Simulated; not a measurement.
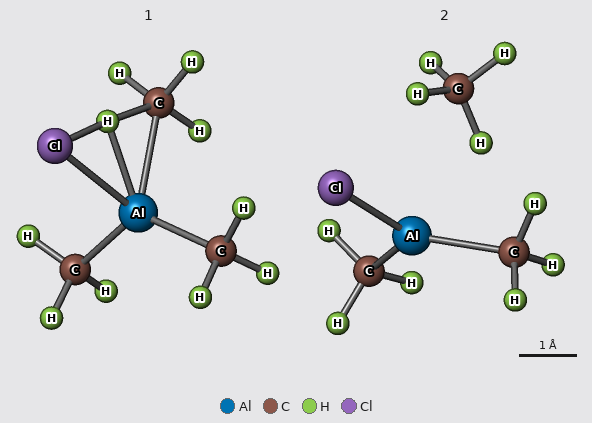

Two geometries of C$_{3}$H$_{10}$AlCl (started from a transition state, displaced along its imaginary mode), drawn at one scale. One is the start of a relaxation, the other its converged end. A ball-and-stick model, seen from a free direction.

Theory: RKS PBE0-D4/def2-TZVP. Set-up: force threshold 0.005 eV/Å; at most 200 steps.

Q: Which geometry has the lower energy?

A: Structure 2 is the relaxed one. The Cl atom moves most after the best rigid fit: 0.89 Å. By element the largest moves are Cl 0.89 Å, Al 0.76 Å, H 0.64 Å, C 0.29 Å. Some distances before and after: Cl–H 1.545 → 2.910 Å, Al–C 2.102 → 3.038 Å, Al–H 1.748 → 2.573 Å, Al–H 2.282 → 2.615 Å. Bonds break, among them: Al–C (2.10 → 3.04 Å), Al–H (1.75 → 2.57 Å), Cl–H (1.54 → 2.91 Å). Bond angles that change, for instance: C–Al–Cl 107.0° → 116.3°, H–C–H 104.4° → 108.6°, H–C–H 104.7° → 108.6°. Over 11 geometry steps the energy falls by 165.5 kJ/mol. The largest force component goes from 1.3 to 0.0046 eV/Å. Cost: 35 s on 8 threads of Arm Neoverse V1, on a shared host.
